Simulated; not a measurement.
Single-point calculation, with input and output: ZrO2

System: ZrO2 (slab, 3 atoms in the cell).
Method: DFT, HSE06, plane waves, PAW, no spin polarisation (unnamed code).

The geometry comes from this level: r2SCAN. Figures and captions count atoms from 1; the log counts them from 0 in places.

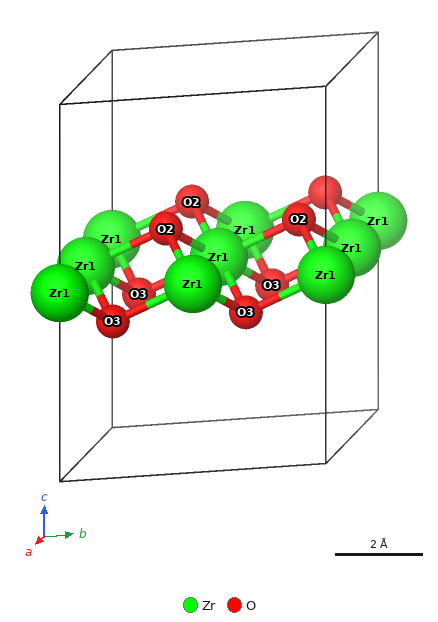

Fig. 1: The structure as given in the input (ball-and-stick view of the 2 × 2 repeat of the cell, with the vacuum cut short, seen slightly off an axis; atoms are numbered from 1 in the order of the input).

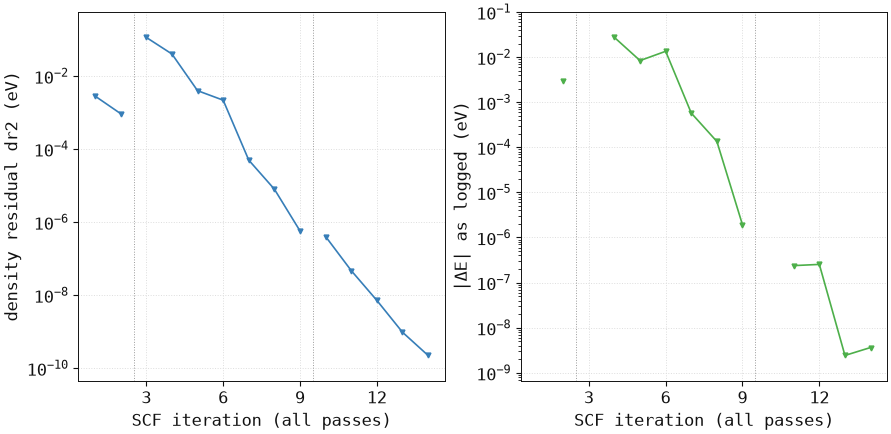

Fig. 2: Convergence of the self-consistent field: density residual dr2 and size of the energy change against the SCF iteration. The run starts with a semilocal functional; after that each stretch between dotted lines is one SCF of the hybrid functional between two exact rebuilds of the exchange operator by the outer loop. Early passes are stopped at a loose threshold. The passes take 2, 7 and 5 iterations.

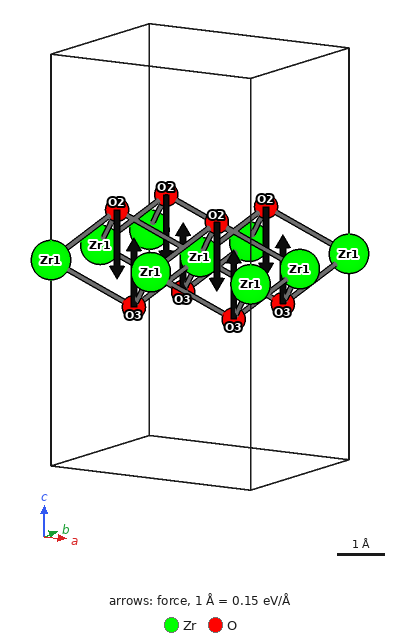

Fig. 3: Forces on the atoms as black arrows (ball-and-stick view of the 2 × 2 repeat of the cell, with the vacuum cut short, seen slightly off an axis; atoms are numbered from 1 in the order of the input). The largest act on O2, O3 (0.23 eV/Å). The geometry is not a stationary point of this energy.

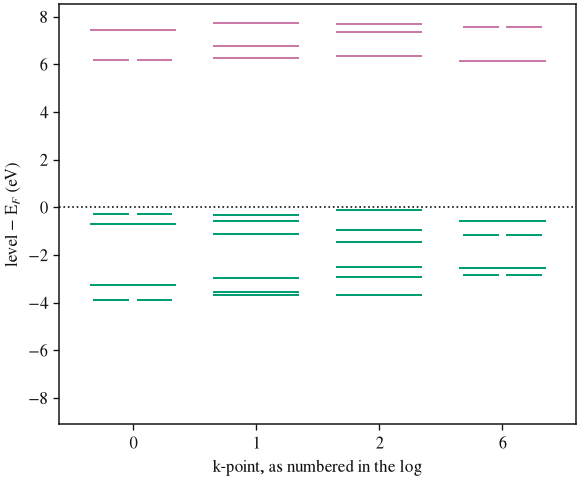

Fig. 4: Kohn–Sham levels near the Fermi level (dotted) at the few k-points that the log prints; levels within 0.02 eV of each other stand side by side. Among these points the highest filled and lowest empty levels are 6.24 eV apart; the gap on the full mesh, 6.12 eV, has an edge at a point that isn't printed.

The input that produced these results follows, with the program's output.

The input
```yaml
crystal:
  lattice:
    - [3.266109442, 0.0, 0.0]
    - [-1.633054721, 2.8285337483, 0.0]
    - [0.0, 0.0, 29.2826701552]
  atoms:
    - { symbol: Zr, position: [0.0, 0.0, 0.3073490208] }
    - { symbol: O, position: [0.3333333333, 0.6666666667, 0.3399551025] }
    - { symbol: O, position: [0.6666666667, 0.3333333333, 0.2747429391] }
  periodic: [true, true, false]
kpoints:
  mp_grid: { grid: [6, 6, 1] }
  band_path:
    path:
      - [0.0, 0.0, 0.0]
      - [0.5, 0.0, 0.0]
      - [0.3333333333, 0.3333333333, 0.0]
      - [0.171875, 0.171875, 0.0]
    npoints: 1
hamiltonian:
  xc: hse06
scf:
  occupations: { method: fixed }
  n_extra_bands: 4
output:
  forces: true
  stress: true
  eigenvalues: true
```

Launch command:
```bash
dft run input.yaml --threads 4 --pin off --max-ram 5529MiB --backend cpu --events-out ev --progress --plain --runs-dir out
```

Output
```
Warning: output.stress: scf.convergence.dr2_threshold = 1e-7 eV (the SCF's general default) is looser than the 3e-10 eV advised for a printed stress (1e-10 eV for each atom of the cell: 3). What an SCF threshold leaves in a stress goes as its square root, and in the free energy as the threshold itself, and one threshold admits the most on a small cell: of the crystals measured, under no hybrid functional and no lock of the moments, on runs that ended without the residual-converged pass, on stresses that held no estimate of that error, the worst erred by over 100 MPa in a component at 1e-7 eV an atom and by under 5 at 1e-10. Set scf.convergence.dr2_threshold to 3e-10 eV or tighter. The threshold is an SCF's pass mark: one that does not reach it within its budget of iterations ends unconverged, or closes short of it on a stop that the run arms, and scf.convergence.dr2_threshold's page says what that costs each kind of run
Warning: output.stress: scf.exx.energy_threshold = 1e-6 eV is looser than the 3e-8 eV advised for a stress under a hybrid functional (1e-8 eV for each atom of the cell: 3). Every SCF of the exchange loop can meet its threshold on dr2 while the loop round them stops early: no threshold on dr2 bounds what that leaves in the stress. Set scf.exx.energy_threshold to 3e-8 eV or tighter. The threshold is the loop's pass mark: a loop that does not reach it within its budget of cycles ends unconverged, and scf.exx.energy_threshold's page has the law
scf.n_extra_bands = 4 over 12 filled bands (N_el = 24.0): the run solves 16 bands
Engine: dft, aarch64-unknown-linux-gnu
Pseudopotentials: kind: paw
Pseudopotential: Zr, paw, valence charge 12, recommended cutoff 420 eV (normal), Zr.paw
Pseudopotential: O, paw, valence charge 6, recommended cutoff 420 eV (normal), O.paw
Functional definition: HSE06
  parameter a = 0.25
  parameter omega = 0.11/bohr
  exchange = pbe_x - a*pbe_x_sr(omega) + a*exact_x_sr(omega)
  correlation = pbe_c
davidson cushion auto → on  (no smearing: the cushion is to keep the highest requested band from converging to the state above it; pin scf.eigensolver.cushion to override)
Crystal: 3 atoms, lattice volume = 270.522 Å³
Basis set: ecut = 420 eV, 5365 PW (Γ), exchange–correlation on 48×48×400 points (8 copies of the dense FFT grid, shifted against one another)
Bands: 16, of which v1, the nominal top of the filled ones, is band 12 counted from 1 (11 counted from 0)
Symmetry: 12 space group operations
Space group: P-3m1 (ITA 164), of the structure as read, at distance tolerance 6.5e-5 Å
k-points: 7 of 36
Non-local potential: Zr, projectors of the file, l = 0: 3, l = 1: 2, l = 2: 2, l = 3: 2
Non-local potential: O, projectors of the file, l = 0: 2, l = 1: 2, l = 2: 1
PAW form: soft (Blöchl's): semilocal exchange-correlation on the pseudo side does not see the compensation charge
PAW frozen core: Zr, regenerated for the run's functional, and the local potential with it (the file was generated under x = pbe(κ = 0.804, μ = 0.2195149727645171), c = pbe(β = 0.06672455060314922))
PAW frozen core: O, regenerated for the run's functional, and the local potential with it (the file was generated under x = pbe(κ = 0.804, μ = 0.2195149727645171), c = pbe(β = 0.06672455060314922))
PAW one-centre angular grid: Zr, 590 points (default); XC on 64 Gauss nodes
PAW one-centre angular grid: O, 110 points (default); XC on 96 Gauss nodes
Initial density: superposition of atomic densities (neutral atoms: chi_scale 0, normalization atom), corrected by the library's trained network
Initial wavefunctions: pseudopotential atomic-orbital guess
Functional: x = pbe(κ = 0.804, μ = 0.2195149727645171), c = pbe(β = 0.06672455060314922), warm-up for x = pbe(κ = 0.804, μ = 0.2195149727645171) + 0.25 (exact − pbe) at short range (hse, ω = 0.20786987370883472 Å⁻¹), c = pbe(β = 0.06672455060314922); HSE06 as pw.x's `hse` composes it (authors' and Libxc's form: `xc: wpbeh`)
SCF iter   1: F=—  HF=-5323.365358 eV  |F-HF|=—  |Δ(HF+E_count)|=         —  Δρ=1.19e-3  dr2=2.82e-3  ethr=1.77e-3  ⟨swp⟩=9.6  Hψ=567  notcnv=0
preconditioner: auto → none  [insulator: Δε(μ)=4.452 eV  Ē_g=11.310 eV  n_scr=16 (ndim 8)  ℏωp=9.0 eV  f_vac=0.823]
SCF iter   2: F=-5323.368619 eV  HF=-5323.368343 eV  |F-HF|=2.76e-4  |Δ(HF+E_count)|=   2.99e-3  Δρ=6.52e-4  dr2=9.29e-4  ethr=1.17e-5  ⟨swp⟩=5.4  Hψ=451  notcnv=0  defer=3
SCF 1 stopped early in 2 iterations: F = -5323.368619 eV  dr2 = 9.29e-4
  greatest PAW one-centre occupation: 0.995 electrons in one spin orbital (limit 2), on the Zr atom at site 0 (counted from 0), in its partial waves of l = 0
Initial density: handed on by an earlier stage of this run
Initial wavefunctions: those handed on with the density
Functional: x = pbe(κ = 0.804, μ = 0.2195149727645171) + 0.25 (exact − pbe) at short range (hse, ω = 0.20786987370883472 Å⁻¹), c = pbe(β = 0.06672455060314922); HSE06 as pw.x's `hse` composes it (authors' and Libxc's form: `xc: wpbeh`)
Exchange kernel: α = 0.2500, screened, ω = 0.2079 Å⁻¹, Wigner–Seitz truncation, v(0) = 1045.0494 eV·Å³, q-mesh 6×6×1, nearest image of the exchange supercell L = 19.60 Å, pair-density grid 20×20×200, without the augmentation charges, whose exchange is taken in its separable form by FFT convolution over the k-point mesh (the finest that the files' search goes to), smooth part of the exact exchange by density-matrix convolution
Frozen-core exchange: fock
SCF iter   1: F=—  HF=-5325.456799 eV  |F-HF|=—  |Δ(HF+E_count)|=         —  Δρ=5.05e-3  dr2=1.14e-1  ethr=3.87e-5  ⟨swp⟩=10.7  Hψ=537  notcnv=0
preconditioner: auto → none  [insulator: Δε(μ)=6.465 eV  Ē_g=13.724 eV  n_scr=16 (ndim 8)  ℏωp=9.0 eV  f_vac=0.823]
SCF iter   2: F=—  HF=-5325.429371 eV  |F-HF|=—  |Δ(HF+E_count)|=   2.74e-2  Δρ=4.37e-3  dr2=4.01e-2  ethr=3.87e-5  ⟨swp⟩=4.9  Hψ=442  notcnv=0
SCF iter   3: F=—  HF=-5325.420974 eV  |F-HF|=—  |Δ(HF+E_count)|=   8.40e-3  Δρ=1.09e-3  dr2=3.97e-3  ethr=3.87e-5  ⟨swp⟩=4.0  Hψ=376  notcnv=0
SCF iter   4: F=—  HF=-5325.434465 eV  |F-HF|=—  |Δ(HF+E_count)|=   1.35e-2  Δρ=7.67e-4  dr2=2.18e-3  ethr=8.40e-6  ⟨swp⟩=4.0  Hψ=365  notcnv=0  defer=1
iter 5 solved again at ethr=1.62e-7 eV; its pass at ethr=8.40e-6 eV (dr2=3.89e-5 eV) is discarded
SCF iter   5: F=—  HF=-5325.433890 eV  |F-HF|=—  |Δ(HF+E_count)|=   5.75e-4  Δρ=1.49e-4  dr2=4.96e-5  ethr=1.62e-7  ⟨swp⟩=4.7  Hψ=637  notcnv=0  defer=2
SCF iter   6: F=—  HF=-5325.434026 eV  |F-HF|=—  |Δ(HF+E_count)|=   1.35e-4  Δρ=5.71e-5  dr2=7.94e-6  ethr=1.52e-7  ⟨swp⟩=4.9  Hψ=398  notcnv=0  defer=6
SCF iter   7: F=-5325.434022 eV  HF=-5325.434024 eV  |F-HF|=1.50e-6  |Δ(HF+E_count)|=   1.91e-6  Δρ=7.41e-6  dr2=5.72e-7  ethr=3.09e-8  ⟨swp⟩=4.0  Hψ=299  notcnv=0  defer=2
SCF 2 stopped early in 7 iterations: F = -5325.434022 eV  dr2 = 5.72e-7
  Residual-converged pass: ⟨swp⟩=6.0  Hψ=439  notcnv=0  max |occ|·‖R‖ = 6.1e-6 eV (tolerance 6.7e-6 eV)  dr2=5.70e-7  dr2_onsite=1.71e-8  max |Δocc| = 0.0e0
  greatest PAW one-centre occupation: 0.993 electrons in one spin orbital (limit 2), on the Zr atom at site 0 (counted from 0), in its partial waves of l = 0
hybrid outer 1: dexx = +1.529e-2 eV, tail = 1.59e-5 eV
Exchange kernel: α = 0.2500, screened, ω = 0.2079 Å⁻¹, Wigner–Seitz truncation, v(0) = 1045.0494 eV·Å³, q-mesh 6×6×1, nearest image of the exchange supercell L = 19.60 Å, pair-density grid 20×20×200, without the augmentation charges, whose exchange is taken in its separable form by FFT convolution over the k-point mesh (the finest that the files' search goes to), smooth part of the exact exchange by density-matrix convolution
Frozen-core exchange: fock
SCF iter   1: F=—  HF=-5325.433897 eV  |F-HF|=—  |Δ(HF+E_count)|=         —  Δρ=1.69e-5  dr2=4.01e-7  ethr=3.32e-7  ⟨swp⟩=5.4  Hψ=304  notcnv=0
preconditioner: auto → none  [insulator: Δε(μ)=6.125 eV  Ē_g=13.474 eV  n_scr=16 (ndim 8)  ℏωp=9.0 eV  f_vac=0.826]
SCF iter   2: F=—  HF=-5325.433897 eV  |F-HF|=—  |Δ(HF+E_count)|=   2.38e-7  Δρ=6.79e-6  dr2=4.68e-8  ethr=1.51e-9  ⟨swp⟩=5.3  Hψ=432  notcnv=0  defer=3
SCF iter   3: F=—  HF=-5325.433897 eV  |F-HF|=—  |Δ(HF+E_count)|=   2.53e-7  Δρ=2.56e-6  dr2=7.15e-9  ethr=1.34e-10  ⟨swp⟩=5.9  Hψ=442  notcnv=0  defer=7
SCF iter   4: F=—  HF=-5325.433897 eV  |F-HF|=—  |Δ(HF+E_count)|=   2.42e-9  Δρ=8.09e-7  dr2=9.61e-10  ethr=2.87e-11  ⟨swp⟩=3.9  Hψ=328  notcnv=0  defer=7
SCF iter   5: F=-5325.433897 eV  HF=-5325.433897 eV  |F-HF|=1.28e-10  |Δ(HF+E_count)|=   3.63e-9  Δρ=4.22e-7  dr2=2.22e-10  ethr=2.42e-12  ⟨swp⟩=5.3  Hψ=406  notcnv=0  defer=15
SCF 3 converged in 5 iterations: F = -5325.433897 eV  dr2 = 2.22e-10
  Residual-converged pass: ⟨swp⟩=3.3  Hψ=291  notcnv=0  max |occ|·‖R‖ = 5.4e-7 eV (tolerance 5.4e-7 eV)  dr2=2.24e-10  dr2_onsite=3.01e-11  max |Δocc| = 0.0e0
hybrid outer 2: dexx = +2.682e-7 eV, tail = 4.38e-9 eV, Δε = 1.40e-3 eV (about 2.40e-5 eV left of the loop's levels), ΔF = 7.50e-3 eV/Å (tail 5.88e-4)
NSCF: frozen V_eff on 4 k-points
hybrid SCF converged: 2 outer / 12 inner (+2 warm-up), last move |dexx| = 2.68e-7 eV, tail = 4.38e-9 eV
Stability not checked: this state was not tested for a lower state beside it, because the functional holds exact exchange (a hybrid, or Hartree-Fock), whose exchange loop this test does not read (fock_operator; see scf.lower_state_search)
Free energy (F): -5325.433897 eV
Frozen-core exchange: fock
Harris-Foulkes:  -5325.433897 eV  (|F-HF|=1.28e-10)
Internal energy: -5325.433897 eV  (E = F + TS)
E sigma→0 (E₀):  -5325.433897 eV
Fermi energy:    -8.916390 eV
--- Per-component energies (eV) ---
  E_band       = -566.156220
  E_kinetic    = 687.438865
  E_local      = -37205.956286  (includes V_loc(G=0)·N_el)
  E_nonlocal   = 167.439417
  E_hartree    = 18181.284681
  E_xc         = -249.500273
  E_vxc        = -303.517602  (∫ρ·V_xc dr)
  E_exx        = -70.557227  (= α·E_x^exact, valence–valence)
  E_paw        = -3261.594653  (= ΣΔE_a)
  E_vpaw       = -133.020928  (= ΣTr[D̂ρ^β])
  E_aug_tail   = 0.004942  (compensation charges beyond the density's cutoff)
  E_ewald      = 16426.454056
  E_core_change = -0.447419  (= ΣΔE_core)
  E_smearing   = -0.000000  (= −TS)
  E_closure    = -0.000000  (closes the sum)
  Σ components = -5325.433897   (vs F -5325.433897, Δ=1.82e-12)
--- Forces (eV/Å), atoms counted from 1 ---
  atom   1  Zr    -0.00000000     0.00000000     0.00000000
  atom   2  O      0.00000000     0.00000000    -0.22782413
  atom   3  O      0.00000000    -0.00000000     0.22782413
  max |Σ_I F_I| component: 9.25e-18 eV/Å
--- 2D stress c σ (N/m, compression-positive) ---
       -1.091817       0.000000       0.000000
        0.000000      -1.091817       0.000000
        0.000000       0.000000       0.000000
  P = ½ c Tr σ = -1.0918 N/m
--- Band table (eV; the first three rows and the last of 7) ---
  k-point 0: bands = ["-58.9090", "-35.8517", "-35.1913", "-35.1913", "-27.1403", "-25.3346", "-12.8294", "-12.8294", "-12.1904", "-9.6082", "-9.1818", "-9.1818", "-2.7358", "-2.7358", "-1.4689", "-0.3584"]
  k-point 1: bands = ["-58.8821", "-35.7750", "-35.5579", "-35.2472", "-26.6641", "-25.6364", "-12.5956", "-12.4808", "-11.8831", "-10.0614", "-9.5051", "-9.2251", "-2.6514", "-2.1592", "-1.2027", "-0.0987"]
  k-point 2: bands = ["-58.8277", "-36.2191", "-35.5894", "-35.3569", "-26.4834", "-25.5023", "-12.5861", "-11.8552", "-11.4212", "-10.3568", "-9.8747", "-9.0289", "-2.5582", "-1.5667", "-1.2460", "0.5542"]
  k-point 6: bands = ["-58.7865", "-36.0849", "-36.0849", "-35.4676", "-25.8563", "-25.8563", "-11.7532", "-11.7532", "-11.4817", "-10.0674", "-10.0674", "-9.4956", "-2.7916", "-1.3501", "-1.3501", "1.9164"]
  the weakly bound empty levels are not read free of the cell's end (exact_exchange)
```

File bands.tsv
```
# k_distance	band_0	band_1	band_2	band_3	band_4	band_5	band_6	band_7	band_8	band_9	band_10	band_11	band_12	band_13	band_14	band_15
# fermi_ev = -8.916390
# lock_threshold_ev = 1e-6
# [0, 0, 0] at k_distance = 0.000000
# [0.5, 0, 0] at k_distance = 1.110679
# [0.3333333333, 0.3333333333, 0] at k_distance = 1.751930
# [0.171875, 0.171875, 0] at k_distance = 2.373141
# levels_relative_to = fermi_ev
# free_energy_ev = -5325.433897
# largest_residual_norms_ev = 7.229e-5 2.121e-4 2.330e-4 2.442e-4 3.417e-4 3.466e-4 1.467e-3 1.790e-3 2.153e-3 1.544e-3 1.719e-3 1.736e-3 1.248e-3 1.070e-3 2.942e-3 2.487e-3
0.000000	-49.992656	-26.935319	-26.274917	-26.274917	-18.223928	-16.418260	-3.912974	-3.912974	-3.273987	-0.691781	-0.265443	-0.265443	6.180577	6.180577	7.447474	8.557954
1.110679	-49.883814	-27.592126	-26.582026	-26.494188	-17.830582	-16.171299	-4.155900	-2.734543	-1.708941	-1.222736	-0.947551	-0.402067	6.248320	7.108396	7.995217	10.616561
1.751930	-49.870107	-27.168539	-27.168539	-26.551231	-16.939931	-16.939931	-2.836838	-2.836838	-2.565301	-1.151022	-1.151022	-0.579182	6.124811	7.566301	7.566301	10.832766
2.373141	-49.921923	-27.102205	-26.736368	-26.489289	-17.119736	-17.083227	-3.207007	-3.146286	-2.776068	-1.390233	-1.305588	0.001192	6.752369	6.957371	7.663766	9.454845
```

Key numbers

```tsv
quantity	value
outcome	converged
electrons treated	24
free energy	−5325.4339 eV
Fermi energy	−8.916 eV
gap on the k-point mesh	6.12 eV
largest force (length of the vector)	0.228 eV/Å
hardware	4 threads of Arm Neoverse N1, 98 GiB of memory available, shared host
wall time	1.7 min (CPU time 6.4 min)
peak memory	2.9 GiB
```

The program warns: the exchange loop's threshold is looser than advised for the stress; the SCF threshold is looser than advised for the printed stress.
